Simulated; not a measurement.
# ReSnRh (element-swapped structure): how the settings move a single-point run

Question: which choices in the input matter for ReSnRh (element-swapped structure)?

Computed with an electronic-structure code (reference: DFT PBE, plane waves, PAW, scalar-relativistic, no spin polarisation, unless a step's input says otherwise).

1 further run of the same task is left out (for a known fault of the program).

**1. The starting structure**

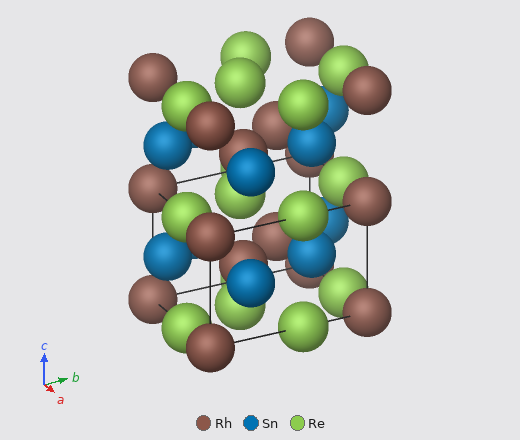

Start, viewed slightly off an axis; rhodium brown, tin blue, rhenium green. 1×1×2 cells are drawn. Atoms on the faces are drawn again on the opposite ones.

As a file:

```xyz
9
Lattice="7.0105 0.0000 0.0000 -3.5052 6.0713 0.0000 0.0000 0.0000 3.5991" Properties=species:S:1:pos:R:3 pbc="T T T"
Rh    3.5056    2.0236    1.7996
Rh   -0.0004    4.0477    1.7996
Sn    1.8121    0.0000    1.7996
Sn    2.5992    4.5019    1.7996
Sn   -0.9061    1.5694    1.7996
Rh    0.0000    0.0000    0.0000
Re    4.1548    0.0000    0.0000
Re    1.4279    2.4731    0.0000
Re   -2.0774    3.5981    0.0000
```

**2. The reference run**

input.yaml

```yaml
crystal:
  lattice:
    - [7.010498, 0.0, 0.0]
    - [-3.505249, 6.071272, 0.0]
    - [0.0, 0.0, 3.599144]
  atoms:
    - { symbol: Rh, position: [0.6667, 0.3333, 0.5] }
    - { symbol: Rh, position: [0.3333, 0.6667, 0.5] }
    - { symbol: Sn, position: [0.25849, 0.0, 0.5] }
    - { symbol: Sn, position: [0.74151, 0.74151, 0.5] }
    - { symbol: Sn, position: [0.0, 0.25849, 0.5] }
    - { symbol: Rh, position: [0.0, 0.0, 0.0] }
    - { symbol: Re, position: [0.59265, 0.0, 0.0] }
    - { symbol: Re, position: [0.40735, 0.40735, 0.0] }
    - { symbol: Re, position: [0.0, 0.59265, 0.0] }
  symmetry: { tolerance: 0.0003 }
kpoints:
  mp_grid: { grid: [3, 3, 5], shift: [0, 0, 0] }
magnetization:
  spin_polarized: false
scf:
  occupations: { method: cold, width: 0.0129 }
hamiltonian:
  pseudopotentials: { kind: paw }
  xc: pbe
basis:
  ecutwfc: 420
output:
  forces: true
  stress: true
  eigenvalues: true
```

Launch:

```sh
$ dft run input.yaml --threads 1 --pin off --max-ram 2560MiB --backend cpu --events-out ev --progress --plain --runs-dir out
```

Output, cut to the lines that bear on the results:

```text
Warning: the atoms were moved onto the symmetric positions of the space group found under crystal.symmetry.tolerance 3.0e-4 (fractional; no operation is sought that the atoms, as they stand in a round, miss by more than twice it, and no atom is moved by as much as it), and the run uses [...]
Warning: RAYON_NUM_THREADS=1 ignored (pool sized by the plan → 1); use --threads N
[...]
Pseudopotentials: kind: paw
Pseudopotential: Rh, paw, valence charge 17, recommended cutoff 420 eV (normal), Rh.paw
Pseudopotential: Sn, paw, valence charge 14, recommended cutoff 420 eV (normal), Sn.paw
Pseudopotential: Re, paw, valence charge 15, recommended cutoff 420 eV (normal), Re.paw
Functional definition: PBE
[...]
Crystal: 9 atoms, lattice volume = 153.189 Å³
Basis set: ecut = 420 eV, 3007 PW (Γ), exchange–correlation on 96×96×50 points (8 copies of the dense FFT grid, shifted against one another)
Bands: 83, of which v1, the nominal top of the filled ones, is band 69 counted from 1 (68 counted from 0)
Symmetry: 12 space group operations
Space group: P-62m (ITA 189), of the structure as read, at distance tolerance 1.6e-3 Å
k-points: 9 of 45 (time reversal used)
[...]
SCF iter   1: F=—  HF=-69880.098664 eV  |F-HF|=—  |Δ(HF+E_count)|=         —  Δρ=1.64e-2  dr2=6.08e-1  ethr=1.77e-3  ⟨swp⟩=6.0  Hψ=2714  notcnv=0  defer=3
[...]
SCF iter   8: F=-69880.041889 eV  HF=-69880.041889 eV  |F-HF|=4.83e-9  |Δ(HF+E_count)|=   1.28e-8  S|Δr|=    0.00e0  Δρ=1.65e-6  dr2=6.70e-9  ethr=7.25e-11  ⟨swp⟩=8.9  Hψ=2572  notcnv=0
[...]
SCF converged after 8 iterations
Stability not checked: this state was not tested for a lower state beside it, because cold or Methfessel-Paxton smearing, or corrected tetrahedra, fill the levels in a way that the test cannot read (fill_not_monotonic; see scf.lower_state_search)
Free energy (F): -69880.041889 eV
[...]
E sigma→0 (E₀):  -69880.041620 eV
Entropy (-TS):   -0.000808 eV (-0.090 meV/atom)
Fermi energy:    19.087554 eV
Step filling:    the computed levels leave a gap of 0.0000 eV = 0.0 smearing widths at the electron count; against every level under it full and every level over it empty, smearing changes F+E_penalty+E_count by -0.539 meV and its σ→0 estimate by -0.270 meV
[...]
--- Forces (eV/Å), atoms counted from 1 ---
  atom   1  Rh    -0.00000000    -0.00000000     0.00000000
  atom   2  Rh    -0.00000000     0.00000000     0.00000000
  atom   3  Sn     2.07913809     0.00000000    -0.00000000
  atom   4  Sn    -1.03956905    -1.80058640     0.00000000
  atom   5  Sn    -1.03956905     1.80058640     0.00000000
  atom   6  Rh     0.00000000    -0.00000000    -0.00000000
  atom   7  Re     0.54570191    -0.00000000    -0.00000000
  atom   8  Re    -0.27285096    -0.47259172     0.00000000
[...]
--- Stress (GPa, compression-positive) ---
        2.044020      -0.000000      -0.000000
       -0.000000       2.044020       0.000000
       -0.000000       0.000000       1.318960
  P = ⅓ Tr σ = 1.8023 GPa (18.023 kbar)
--- Band table (eV; the first three rows and the last of 9) ---
[...]
```

Run time: 15 s. Hardware: 1 thread of Arm Neoverse V1, shared host; peak memory 0.43 GiB.

**3. Variant: ecutrho_ratio 6**

input.yaml, as its differences from that of step 2:

```diff
@@ -27,2 +27,3 @@
   ecutwfc: 420
+  ecutrho_ratio: 6
 output:
```

Launch:

```sh
$ dft run input.yaml --threads 1 --pin off --max-ram 2560MiB --backend cpu --events-out ev --progress --plain --runs-dir out
```

Output, cut to the lines that bear on the results:

```text
Warning: the atoms were moved onto the symmetric positions of the space group found under crystal.symmetry.tolerance 3.0e-4 (fractional; no operation is sought that the atoms, as they stand in a round, miss by more than twice it, and no atom is moved by as much as it), and the run uses [...]
Warning: RAYON_NUM_THREADS=1 ignored (pool sized by the plan → 1); use --threads N
[...]
[... 5 set-up lines as earlier in the session ...]
[...]
Crystal: 9 atoms, lattice volume = 153.189 Å³
Basis set: ecut = 420 eV, 3007 PW (Γ), exchange–correlation on 120×120×60 points (8 copies of the dense FFT grid, shifted against one another)
Bands: 83, of which v1, the nominal top of the filled ones, is band 69 counted from 1 (68 counted from 0)
[... 1 set-up line as earlier in the session ...]
[...]
Free energy (F): -69880.041824 eV
[...]
E sigma→0 (E₀):  -69880.041555 eV
Entropy (-TS):   -0.000807 eV (-0.090 meV/atom)
Fermi energy:    19.087550 eV
Step filling:    the computed levels leave a gap of 0.0000 eV = 0.0 smearing widths at the electron count; against every level under it full and every level over it empty, smearing changes F+E_penalty+E_count by -0.539 meV and its σ→0 estimate by -0.270 meV
[...]
--- Forces (eV/Å), atoms counted from 1 ---
  atom   1  Rh    -0.00000000     0.00000000     0.00000000
  atom   2  Rh     0.00000000     0.00000000     0.00000000
  atom   3  Sn     2.07920238     0.00000000    -0.00000000
  atom   4  Sn    -1.03960119    -1.80064208     0.00000000
  atom   5  Sn    -1.03960119     1.80064208     0.00000000
  atom   6  Rh     0.00000000     0.00000000    -0.00000000
  atom   7  Re     0.54568337    -0.00000000    -0.00000000
  atom   8  Re    -0.27284169    -0.47257566     0.00000000
[...]
--- Stress (GPa, compression-positive) ---
        2.043804      -0.000000      -0.000000
       -0.000000       2.043804       0.000000
       -0.000000       0.000000       1.319223
  P = ⅓ Tr σ = 1.8023 GPa (18.023 kbar)
--- Band table (eV; the first three rows and the last of 9) ---
[...]
```

Wall time 15 s (1 thread of Arm Neoverse V1, shared host); peak memory 0.47 GiB.

Changing the numerical grids leaves the energy as it was (0.0 meV/atom).

**4. Changing settings: n_extra_bands 16, ecutwfc 600 eV**

input.yaml, as its differences from that of step 2:

```diff
@@ -22,2 +22,3 @@
   occupations: { method: cold, width: 0.0129 }
+  n_extra_bands: 16
 hamiltonian:
@@ -26,3 +27,3 @@
 basis:
-  ecutwfc: 420
+  ecutwfc: "600 eV"
 output:
```

Launch:

```sh
$ dft run input.yaml --threads 1 --pin off --max-ram 2560MiB --backend cpu --events-out ev --progress --plain --runs-dir out
```

Output, cut to the lines that bear on the results:

```text
Warning: the atoms were moved onto the symmetric positions of the space group found under crystal.symmetry.tolerance 3.0e-4 (fractional; no operation is sought that the atoms, as they stand in a round, miss by more than twice it, and no atom is moved by as much as it), and the run uses [...]
Warning: RAYON_NUM_THREADS=1 ignored (pool sized by the plan → 1); use --threads N
scf.n_extra_bands = 16 over 69 filled bands (N_el = 138.0): the run solves 85 bands
[...]
[... 5 set-up lines as earlier in the session ...]
[...]
Crystal: 9 atoms, lattice volume = 153.189 Å³
Basis set: ecut = 600 eV, 5109 PW (Γ), exchange–correlation on 120×120×60 points (8 copies of the dense FFT grid, shifted against one another)
[...]
Free energy (F): -69880.067915 eV
[...]
E sigma→0 (E₀):  -69880.067644 eV
Entropy (-TS):   -0.000812 eV (-0.090 meV/atom)
Fermi energy:    19.086915 eV
Step filling:    the computed levels leave a gap of 0.0000 eV = 0.0 smearing widths at the electron count; against every level under it full and every level over it empty, smearing changes F+E_penalty+E_count by -0.541 meV and its σ→0 estimate by -0.270 meV
[...]
--- Forces (eV/Å), atoms counted from 1 ---
  atom   1  Rh    -0.00000000    -0.00000000     0.00000000
  atom   2  Rh     0.00000000     0.00000000     0.00000000
  atom   3  Sn     2.07849967     0.00000000    -0.00000000
  atom   4  Sn    -1.03924983    -1.80003351     0.00000000
  atom   5  Sn    -1.03924983     1.80003351     0.00000000
  atom   6  Rh     0.00000000     0.00000000    -0.00000000
  atom   7  Re     0.54610910    -0.00000000    -0.00000000
  atom   8  Re    -0.27305455    -0.47294435     0.00000000
[...]
--- Stress (GPa, compression-positive) ---
        2.000202      -0.000000      -0.000000
       -0.000000       2.000202       0.000000
       -0.000000       0.000000       1.283148
  P = ⅓ Tr σ = 1.7612 GPa (17.612 kbar)
--- Band table (eV; the first three rows and the last of 9) ---
[...]
```

Run time: 20 s. Hardware: 1 thread of Arm Neoverse V1, shared host; peak memory 0.55 GiB.

Changing the band count and cutoff moves the energy by -2.9 meV/atom. More plane waves (600 against 420 eV) lower the energy, so the reference carries about that much basis error.

[end of part 1 of 2]
